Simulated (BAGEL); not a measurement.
**C5H8O (cyclopentanone): HF/STO-3G (density fitting with cc-pvqz-jkfit)**

Aim: the vertical singlet–triplet gap of C5H8O (cyclopentanone) at HF/STO-3G (density fitting with cc-pvqz-jkfit), from 2 runs. 

Program for the calculation: BAGEL 1.2.2.

1 further run of the same task is left out (set aside as unsound or not needed). Runs told in other sessions of the task aren't counted.

**1. The system as given**

C5H8O: 14 atoms, total charge 0, spin state singlet. SMILES: `O=C1CCCC1`. Geometry: relaxed at PBE0-D4/def2-TZVP. This is one conformer, not always the lowest.

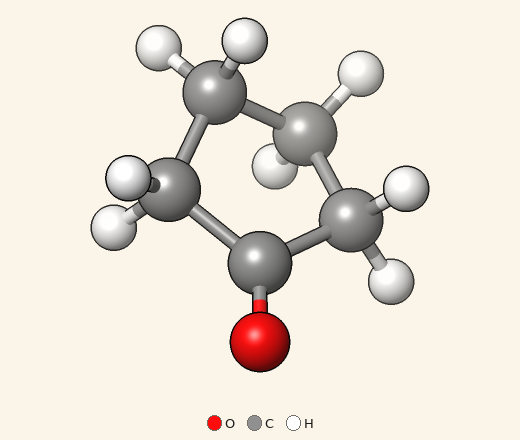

The structure, seen from a chosen angle (oxygen red, carbon grey, hydrogen white).

**2. The energy at HF/STO-3G (density fitting with cc-pvqz-jkfit)**

The input, job.json:

```json
{ "bagel" : [

{
  "title" : "molecule",
  "basis" : "sto-3g",
  "df_basis" : "cc-pvqz-jkfit",
  "angstrom" : "true",
  "geometry" : [
    { "atom" : "O", "xyz" : [       0.035290,      -2.486020,       0.566030 ] },
    { "atom" : "C", "xyz" : [       0.018160,      -1.315220,       0.299840 ] },
    { "atom" : "C", "xyz" : [       0.667910,      -0.207710,       1.112590 ] },
    { "atom" : "C", "xyz" : [       0.622510,       1.018570,       0.209030 ] },
    { "atom" : "C", "xyz" : [      -0.646090,       0.811200,      -0.626830 ] },
    { "atom" : "C", "xyz" : [      -0.656740,      -0.686570,      -0.907970 ] },
    { "atom" : "H", "xyz" : [       0.045500,      -0.063810,       2.004240 ] },
    { "atom" : "H", "xyz" : [       1.657730,      -0.507290,       1.458520 ] },
    { "atom" : "H", "xyz" : [       0.617400,       1.960900,       0.758410 ] },
    { "atom" : "H", "xyz" : [       1.498250,       1.029490,      -0.447790 ] },
    { "atom" : "H", "xyz" : [      -1.525400,       1.085160,      -0.035010 ] },
    { "atom" : "H", "xyz" : [      -0.660970,       1.421140,      -1.531040 ] },
    { "atom" : "H", "xyz" : [      -0.035930,      -0.929230,      -1.779020 ] },
    { "atom" : "H", "xyz" : [      -1.637620,      -1.130610,      -1.080990 ] }
  ]
},

{ "title" : "hf", "charge" : 0 },

{ "title" : "print", "file" : "orbitals.molden", "orbitals" : "true" }

]}
```

Command:

```sh
$ BAGEL_NUM_THREADS=1 BAGEL job.json > job.out
```

The program printed:

```text
* using 1 threads per process

  ===============================================================
  ===============================================================

  *** Geometry ***

  { "atom" : "O", "xyz" : [      0.066688,     -4.697897,      1.069642 ] },
  { "atom" : "C", "xyz" : [      0.034317,     -2.485406,      0.566615 ] },
  { "atom" : "C", "xyz" : [      1.262167,     -0.392515,      2.102490 ] },
  { "atom" : "C", "xyz" : [      1.176373,      1.924818,      0.395009 ] },
  { "atom" : "C", "xyz" : [     -1.220933,      1.532946,     -1.184537 ] },
  { "atom" : "C", "xyz" : [     -1.241059,     -1.297429,     -1.715815 ] },
  { "atom" : "H", "xyz" : [      0.085983,     -0.120583,      3.787465 ] },
  { "atom" : "H", "xyz" : [      3.132656,     -0.958639,      2.756203 ] },
  { "atom" : "H", "xyz" : [      1.166717,      3.705564,      1.433187 ] },
  { "atom" : "H", "xyz" : [      2.831282,      1.945454,     -0.846200 ] },
  { "atom" : "H", "xyz" : [     -2.882588,      2.050655,     -0.066159 ] },
  { "atom" : "H", "xyz" : [     -1.249052,      2.685565,     -2.893246 ] },
  { "atom" : "H", "xyz" : [     -0.067898,     -1.755990,     -3.361861 ] },
  { "atom" : "H", "xyz" : [     -3.094653,     -2.136543,     -2.042775 ] },

  Number of auxiliary basis functions:     1044

  Since a DF basis is specified, we compute 2- and 3-index integrals:
    o Being stored without compression. Storage requirement is 0.012 GB

  Number of basis functions:       38
  Number of electrons      :       46

    * METHOD: MOLECULE                             1.88

  *** RHF ***

  === Nuclear Repulsion ===
   236.5956718326

      * DIIS with orbital gradients will be used.

  === RHF iteration (sto-3g) ===
      0       -265.38617946          0.01821956           0.11
      1       -265.48331202          0.01325580           0.11
      2       -265.54164612          0.00144555           0.11
      3       -265.54370298          0.00040267           0.11
      4       -265.54388090          0.00013471           0.11
      5       -265.54390020          0.00002845           0.11
      6       -265.54390079          0.00000643           0.11
      7       -265.54390083          0.00000223           0.11
      8       -265.54390083          0.00000032           0.11
      9       -265.54390083          0.00000020           0.11
     10       -265.54390083          0.00000009           0.11
     11       -265.54390083          0.00000003           0.11
     12       -265.54390083          0.00000001           0.11
    * SCF iteration converged.

    * Permanent dipole moment:
           (    0.011093,    -0.751422,     0.170921) a.u.

    * METHOD: HF                                   1.63

    * METHOD: PRINT                                0.00

  ===============================================================
```

Run time: 3.9 s. Hardware: 1 thread of Intel Xeon Platinum 8259CL at 2.50GHz (Skylake/Cascade Lake), shared host; peak memory 0.12 GiB.

**3. The triplet, same level**

The input, input.json:

```json
{ "bagel" : [

{
  "title" : "molecule",
  "basis" : "sto-3g",
  "df_basis" : "cc-pvqz-jkfit",
  "angstrom" : true,
  "geometry" : [
    { "atom" : "O", "xyz" : [       0.035290,      -2.486020,       0.566030 ] },
    { "atom" : "C", "xyz" : [       0.018160,      -1.315220,       0.299840 ] },
    { "atom" : "C", "xyz" : [       0.667910,      -0.207710,       1.112590 ] },
    { "atom" : "C", "xyz" : [       0.622510,       1.018570,       0.209030 ] },
    { "atom" : "C", "xyz" : [      -0.646090,       0.811200,      -0.626830 ] },
    { "atom" : "C", "xyz" : [      -0.656740,      -0.686570,      -0.907970 ] },
    { "atom" : "H", "xyz" : [       0.045500,      -0.063810,       2.004240 ] },
    { "atom" : "H", "xyz" : [       1.657730,      -0.507290,       1.458520 ] },
    { "atom" : "H", "xyz" : [       0.617400,       1.960900,       0.758410 ] },
    { "atom" : "H", "xyz" : [       1.498250,       1.029490,      -0.447790 ] },
    { "atom" : "H", "xyz" : [      -1.525400,       1.085160,      -0.035010 ] },
    { "atom" : "H", "xyz" : [      -0.660970,       1.421140,      -1.531040 ] },
    { "atom" : "H", "xyz" : [      -0.035930,      -0.929230,      -1.779020 ] },
    { "atom" : "H", "xyz" : [      -1.637620,      -1.130610,      -1.080990 ] }
  ]
},

{ "title" : "uhf", "nopen" : 2 },

{ "title" : "print", "file" : "orbitals.molden", "orbitals" : true }

]}
```

Command:

```sh
$ BAGEL_NUM_THREADS=1 BAGEL input.json > input.out
```

The program printed:

```text
* using 1 threads per process

  ===============================================================
  ===============================================================

  *** Geometry ***

  { "atom" : "O", "xyz" : [      0.066688,     -4.697897,      1.069642 ] },
  { "atom" : "C", "xyz" : [      0.034317,     -2.485406,      0.566615 ] },
  { "atom" : "C", "xyz" : [      1.262167,     -0.392515,      2.102490 ] },
  { "atom" : "C", "xyz" : [      1.176373,      1.924818,      0.395009 ] },
  { "atom" : "C", "xyz" : [     -1.220933,      1.532946,     -1.184537 ] },
  { "atom" : "C", "xyz" : [     -1.241059,     -1.297429,     -1.715815 ] },
  { "atom" : "H", "xyz" : [      0.085983,     -0.120583,      3.787465 ] },
  { "atom" : "H", "xyz" : [      3.132656,     -0.958639,      2.756203 ] },
  { "atom" : "H", "xyz" : [      1.166717,      3.705564,      1.433187 ] },
  { "atom" : "H", "xyz" : [      2.831282,      1.945454,     -0.846200 ] },
  { "atom" : "H", "xyz" : [     -2.882588,      2.050655,     -0.066159 ] },
  { "atom" : "H", "xyz" : [     -1.249052,      2.685565,     -2.893246 ] },
  { "atom" : "H", "xyz" : [     -0.067898,     -1.755990,     -3.361861 ] },
  { "atom" : "H", "xyz" : [     -3.094653,     -2.136543,     -2.042775 ] },

  Number of auxiliary basis functions:     1044

  Since a DF basis is specified, we compute 2- and 3-index integrals:
    o Being stored without compression. Storage requirement is 0.012 GB

  Number of basis functions:       38
  Number of electrons      :       46

    * METHOD: MOLECULE                             1.87

  *** Open-shell HF ***

  === Nuclear Repulsion ===
   236.5956718326

      * DIIS with orbital gradients will be used.

  === UHF iteration (sto-3g) ===
      0       -265.26082579          0.02863626           0.21
      1       -265.39935659          0.01579032           0.21
      2       -265.43904863          0.00692196           0.21
      3       -265.44815367          0.00322118           0.21
      4       -265.45301976          0.00071382           0.21
      5       -265.45329396          0.00030197           0.21
      6       -265.45340907          0.00010026           0.21
      7       -265.45342474          0.00002887           0.22
      8       -265.45342723          0.00000437           0.21
      9       -265.45342747          0.00000280           0.21
     10       -265.45342761          0.00000217           0.21
     11       -265.45342770          0.00000137           0.21
     12       -265.45342770          0.00000097           0.21
     13       -265.45342770          0.00000080           0.22
     14       -265.45342770          0.00000048           0.27
     15       -265.45342770          0.00000013           0.23
     16       -265.45342770          0.00000004           0.25
     17       -265.45342770          0.00000002           0.27
     18       -265.45342770          0.00000001           0.27
     19       -265.45342770          0.00000001           0.23
    * SCF iteration converged.

    * S^2 (UHF) is 2.0054

    * Permanent dipole moment:
           (    0.006066,    -0.425750,     0.096880) a.u.

    * METHOD: UHF                                  4.76

    * METHOD: PRINT                                0.00

  ===============================================================
```

Wall time 6.9 s (1 thread of Intel Xeon Platinum 8259CL at 2.50GHz (Skylake/Cascade Lake), shared host); peak memory 0.12 GiB.

**4. Results**

Level: HF/STO-3G (density fitting with cc-pvqz-jkfit).

| quantity | value |
| --- | --- |
| singlet: total energy | -265.54390 Eh |
| singlet: dipole moment | 1.96 D |
| singlet: HOMO energy | -8.41 eV |
| singlet: LUMO energy | 8.26 eV |
| singlet: HOMO–LUMO gap | 16.67 eV |
| triplet: total energy | -265.45343 Eh |
| triplet: dipole moment | 1.11 D |
| triplet: ⟨S²⟩ | 2.005 |
| vertical energy of the triplet above the singlet | 2.462 eV |

At this shape the triplet lies 2.46 eV (238 kJ/mol) above the singlet. In a minimal basis such a difference can be off by several eV, whatever the method.
